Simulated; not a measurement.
AlGeH₆OF: nudged elastic band (part 2 of 2)

Continued. System: AlGeH₆OF. Method: RKS BHLYP-D4/def2-SVP. It belongs to a series of runs on one base structure; here: band between the two ends.

Geometry of the input (Å):
```
Ge 0.5387  0.3791  -0.1392
F  0.2610  -0.5718  1.3094
H  2.0276  0.7222  -0.0648
H  -0.3324  1.6215  -0.0333
H  0.2275  -0.5153  -1.3292
O  -2.2380  -0.6996  0.4229
Al -3.8685  -1.1335  0.3179
H  -4.5257  -2.0431  1.4209
H  -4.6481  -0.5778  -0.9239
H  -1.5804  -0.9197  1.0815
```

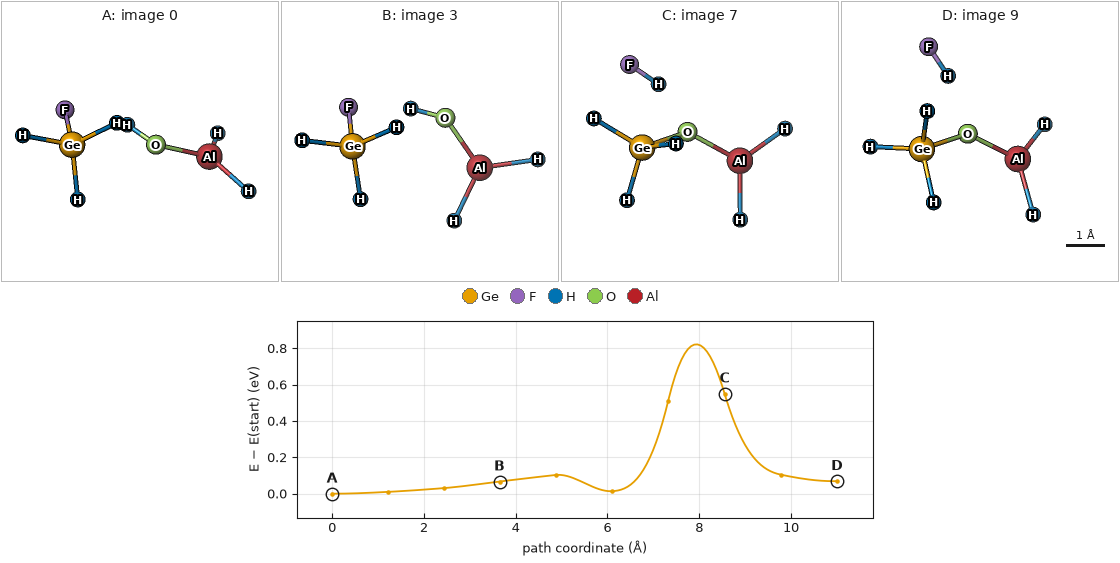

*Images of the last band (counted from 0; ball-and-stick, seen at a tilt) above the energy along the path; the line is a cubic interpolation that uses the forces.*

The highest image is number 7, 0.551 eV above the start and 0.482 eV above the end; the end lies 0.069 eV above the start. A further maximum stands at image 4, 0.103 eV from the start, so the path isn't one elementary step. The path is 11.01 Å long. The band converged in 34 iterations.

```
Total energy: -67962.58956460 eV, -2497.5790998011 hartree
Atom 0 at    -0.261341     0.091624    -0.389471 Å, force    -0.286586    -0.029280    -0.251586 eV/Å
Atom 1 at    -0.083465    -0.343933     2.248727 Å, force    -0.206199    -0.121506     0.538285 eV/Å
Atom 2 at     1.142718     0.299454     0.188136 Å, force    -0.367009    -0.187999     0.250594 eV/Å
Atom 3 at    -0.768597     1.455679    -0.841458 Å, force     0.002525     0.082254    -0.272502 eV/Å
Atom 4 at    -0.160525    -0.987173    -1.458046 Å, force     0.000188     0.038771    -0.313358 eV/Å
Atom 5 at    -1.723787    -0.501511     0.545233 Å, force     0.173640     0.128233    -0.168090 eV/Å
Atom 6 at    -3.322909    -0.958767     0.117867 Å, force     0.135399     0.031120    -0.035199 eV/Å
Atom 7 at    -3.511035    -1.595296    -1.303916 Å, force    -0.019799    -0.001964    -0.013562 eV/Å
Atom 8 at    -4.517325    -0.707259     1.109810 Å, force     0.166411    -0.021881     0.037766 eV/Å
Atom 9 at    -0.932235    -0.491020     1.845419 Å, force     0.401430     0.082251     0.227651 eV/Å
Dipole moment:    -0.240437    -0.007643    -0.395678 e Å
this run last wrote the band of iteration 34 to [file]
```

### The last band as extended XYZ (Å, eV, eV/Å)
```
10
Properties=species:S:1:pos:R:3:forces:R:3 image=0 energy=-67963.14049
Ge    0.5387    0.3791   -0.1392   -0.0004   0.0048  -0.0017
F     0.2610   -0.5718    1.3094   -0.0018  -0.0019   0.0028
H     2.0276    0.7222   -0.0648   -0.0020   0.0016   0.0014
H    -0.3324    1.6215   -0.0333    0.0031  -0.0026  -0.0004
H     0.2275   -0.5153   -1.3292   -0.0008  -0.0019  -0.0027
O    -2.2380   -0.6996    0.4229   -0.0132  -0.0041   0.0010
Al   -3.8685   -1.1335    0.3179   -0.0047  -0.0025   0.0018
H    -4.5257   -2.0431    1.4209    0.0035   0.0054  -0.0057
H    -4.6481   -0.5778   -0.9239    0.0018   0.0002   0.0009
H    -1.5804   -0.9197    1.0815    0.0144   0.0010   0.0027
10
Properties=species:S:1:pos:R:3:forces:R:3 image=1 energy=-67963.13055
Ge    0.5120    0.3011   -0.1597    0.0068   0.0113  -0.0040
F     0.1841   -0.4622    1.3853   -0.0055  -0.0054   0.0047
H     2.0354    0.4221   -0.1919    0.0027  -0.0023  -0.0024
H    -0.1694    1.6599   -0.1422   -0.0061  -0.0015  -0.0002
H     0.0014   -0.6473   -1.2358    0.0024   0.0045   0.0002
O    -2.3836   -0.3157    0.6806    0.0057   0.0205  -0.0084
Al   -3.7967   -1.1512    0.2786    0.0100  -0.0167  -0.0090
H    -4.0929   -2.5641    0.9032   -0.0140   0.0048   0.0103
H    -4.7417   -0.4443   -0.7535   -0.0025   0.0011   0.0020
H    -1.6870   -0.5363    1.2977    0.0005  -0.0162   0.0067
10
Properties=species:S:1:pos:R:3:forces:R:3 image=2 energy=-67963.10985
Ge    0.4582    0.1999   -0.1748    0.0028   0.0015  -0.0005
F     0.0986   -0.3922    1.4355   -0.0028  -0.0032   0.0012
H     1.9828    0.2030   -0.2480    0.0018  -0.0012  -0.0026
H    -0.1384    1.5944   -0.2790   -0.0002   0.0026   0.0050
H    -0.1547   -0.8065   -1.1419   -0.0047   0.0088  -0.0036
O    -2.5345   -0.0857    0.9449    0.0043   0.0119   0.0046
Al   -3.6909   -1.1013    0.2491    0.0100  -0.0105  -0.0313
H    -3.4619   -2.6575    0.1959   -0.0113  -0.0032   0.0231
H    -4.9453   -0.3960   -0.3728   -0.0014   0.0011   0.0012
H    -1.7523   -0.2964    1.4533    0.0015  -0.0078   0.0029
10
Properties=species:S:1:pos:R:3:forces:R:3 image=3 energy=-67963.07358
Ge    0.4818    0.1120   -0.2092   -0.0059   0.0062  -0.0014
F     0.0843   -0.2324    1.4624    0.0048  -0.0049   0.0023
H     1.9978    0.2745   -0.2289    0.0005  -0.0091  -0.0023
H    -0.2523    1.3940   -0.5754    0.0028   0.0093   0.0084
H     0.0079   -1.1002   -1.0016   -0.0101   0.0059  -0.0053
O    -2.6181   -0.1435    1.1875    0.0008   0.0325   0.0174
Al   -3.7023   -1.0219    0.2548    0.0007  -0.0116  -0.0329
H    -3.2271   -2.2900   -0.5511    0.0056  -0.0169   0.0197
H    -5.1711   -0.4787    0.1792   -0.0017   0.0043  -0.0007
H    -1.7393   -0.2520    1.5447    0.0025  -0.0157  -0.0053
10
Properties=species:S:1:pos:R:3:forces:R:3 image=4 energy=-67963.03762
Ge    0.5588    0.0565   -0.2178   -0.0014   0.0030  -0.0070
F     0.0725   -0.0078    1.4650    0.0054  -0.0128  -0.0088
H     2.0078    0.5292   -0.1845    0.0002  -0.0039  -0.0147
H    -0.3727    1.0529   -0.8951    0.0001   0.0133   0.0111
H     0.4067   -1.3602   -0.7563   -0.0061  -0.0026   0.0168
O    -2.6007   -0.3783    1.2528   -0.0163   0.0464   0.0212
Al   -3.7983   -0.9520    0.2520    0.0060  -0.0154   0.0002
H    -3.4252   -1.7791   -1.0377    0.0006   0.0005  -0.0042
H    -5.2840   -0.6142    0.6287    0.0015  -0.0091  -0.0161
H    -1.7035   -0.2853    1.5550    0.0099  -0.0192   0.0015
10
Properties=species:S:1:pos:R:3:forces:R:3 image=5 energy=-67963.12681
Ge    0.5188    0.1285   -0.0998    0.0057   0.0037   0.0067
F     0.0586    0.2301    1.5904    0.0056   0.0059  -0.0101
H     1.9822    0.5761   -0.0910    0.0085   0.0052  -0.0021
H    -0.3547    1.1153   -0.8620    0.0066   0.0003  -0.0017
H     0.3780   -1.3171   -0.5474    0.0213  -0.0040   0.0163
O    -2.1997   -0.6922    0.6062   -0.0110  -0.0022  -0.0041
Al   -3.7946   -1.0333    0.1733   -0.0024  -0.0208   0.0034
H    -3.9705   -1.7132   -1.2283   -0.0260   0.0156  -0.0060
H    -4.9881   -0.6756    1.1312   -0.0050  -0.0020   0.0077
H    -1.7685   -0.3567    1.3896   -0.0034  -0.0018  -0.0101
10
Properties=species:S:1:pos:R:3:forces:R:3 image=6 energy=-67962.62844
Ge    0.0864    0.0717   -0.1124    0.3433   0.0636   0.3114
F     0.0681   -0.0496    1.7174    0.2452   0.1261  -0.6217
H     1.5676    0.3995   -0.0524    0.4357   0.1464  -0.2897
H    -0.6684    1.2716   -0.7057    0.0312  -0.0686   0.2998
H    -0.0862   -1.1680   -1.0050    0.0229  -0.0058   0.3501
O    -1.9411   -0.5850    0.7385   -0.2194  -0.1328   0.2184
Al   -3.4762   -0.9772    0.1397   -0.1521  -0.0491   0.0441
H    -3.4990   -1.6618   -1.2676   -0.0274   0.0546  -0.0144
H    -4.7067   -0.6096    1.0251   -0.1608  -0.0360   0.0111
H    -1.4829   -0.4297    1.5847   -0.5187  -0.0985  -0.3092
10
Properties=species:S:1:pos:R:3:forces:R:3 image=7 energy=-67962.58937
Ge   -0.2613    0.0916   -0.3895   -0.2866  -0.0293  -0.2516
F    -0.0835   -0.3439    2.2487   -0.2062  -0.1215   0.5383
H     1.1427    0.2995    0.1881   -0.3670  -0.1880   0.2506
H    -0.7686    1.4557   -0.8415    0.0025   0.0823  -0.2725
H    -0.1605   -0.9872   -1.4580    0.0002   0.0388  -0.3134
O    -1.7238   -0.5015    0.5452    0.1736   0.1282  -0.1681
Al   -3.3229   -0.9588    0.1179    0.1354   0.0311  -0.0352
H    -3.5110   -1.5953   -1.3039   -0.0198  -0.0020  -0.0136
H    -4.5173   -0.7073    1.1098    0.1664  -0.0219   0.0378
H    -0.9322   -0.4910    1.8454    0.4014   0.0823   0.2277
10
Properties=species:S:1:pos:R:3:forces:R:3 image=8 energy=-67963.03581
Ge   -0.2418    0.1102   -0.5636    0.0040  -0.0020  -0.0097
F    -0.4853   -0.2103    2.6478   -0.0251   0.0144   0.0196
H     1.0220   -0.2137    0.2191   -0.0066  -0.0263   0.0008
H    -0.4448    1.6153   -0.7297    0.0166   0.0044  -0.0005
H    -0.2675   -0.6041   -1.9167   -0.0044   0.0135  -0.0220
O    -1.6344   -0.4989    0.3786    0.0026  -0.0027  -0.0092
Al   -3.2350   -1.0378    0.1162    0.0035   0.0067  -0.0020
H    -3.6382   -1.4212   -1.3514   -0.0059   0.0021   0.0000
H    -4.1891   -1.0937    1.3547    0.0182  -0.0236   0.0135
H    -1.0244   -0.3840    1.9073   -0.0030   0.0136   0.0095
10
Properties=species:S:1:pos:R:3:forces:R:3 image=9 energy=-67963.07147
Ge   -0.2217    0.0762   -0.5342    0.0232   0.0095  -0.0151
F    -0.5735    0.1701    2.5728   -0.0230  -0.0123  -0.0270
H     0.9432   -0.7908   -0.0689   -0.0060   0.0050  -0.0024
H    -0.0120    1.5530   -0.2190   -0.0020  -0.0087  -0.0047
H    -0.5089   -0.1375   -2.0245    0.0016   0.0015   0.0094
O    -1.6767   -0.4584    0.3555   -0.0174  -0.0096   0.0228
Al   -3.2155   -1.1515    0.0998   -0.0095  -0.0026  -0.0152
H    -3.6377   -1.4907   -1.3756    0.0074   0.0068   0.0310
H    -4.0968   -1.3974    1.3708    0.0086   0.0012  -0.0150
H    -1.1388   -0.1112    1.8855    0.0172   0.0091   0.0161
```

### Results in brief

```tsv
quantity	value
outcome	converged
highest image above the start	0.551 eV
highest image above the end	0.482 eV
wall time	11 min (CPU time 22 min)
peak memory	0.27 GiB
```

Whether the highest image is a saddle point, and of what order, was not checked.

Hardware: 2 threads of Arm Neoverse V2. The host was shared with other jobs. The program was a development build.
